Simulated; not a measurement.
# Structure: 1T-ZnCl₂ bilayer

1T-ZnCl₂ bilayer; a = 3.558 Å in the plane. The picture shows the structure after relaxing cell and atoms with PBE with D4 dispersion.

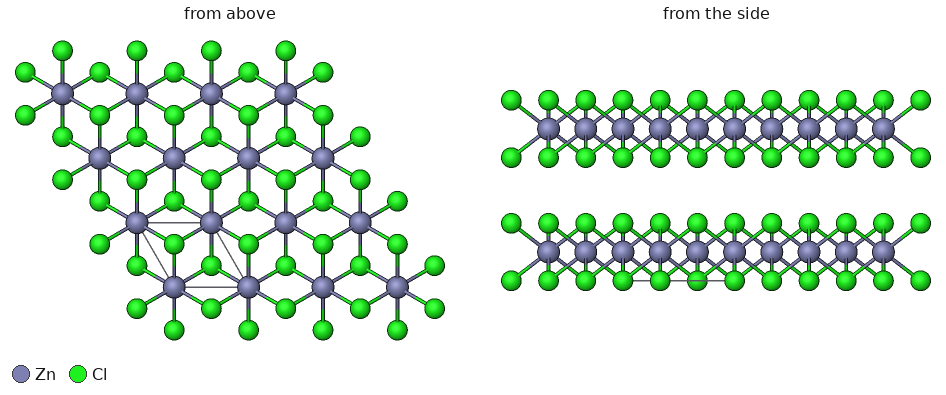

Two layers lie on one another. The gap between them, from the highest nuclei of one to the lowest of the next, measures 3.14 Å, and no bonds cross it. The closest atoms on its two sides are 3.75 Å apart. Each Zn has six Cl neighbours, 2.47 Å away, at the corners of an octahedron. Seen from above, the upper and lower neighbours of Zn show at different places, turned by about 60°, which tells the octahedron from a prism.

The run (cell relaxation, PBE-D4, ZnCl2, 6 atoms, k-mesh 12×12×1, cutoff 420 eV) took 56 s on 4 threads of Arm Neoverse V2, shared host.
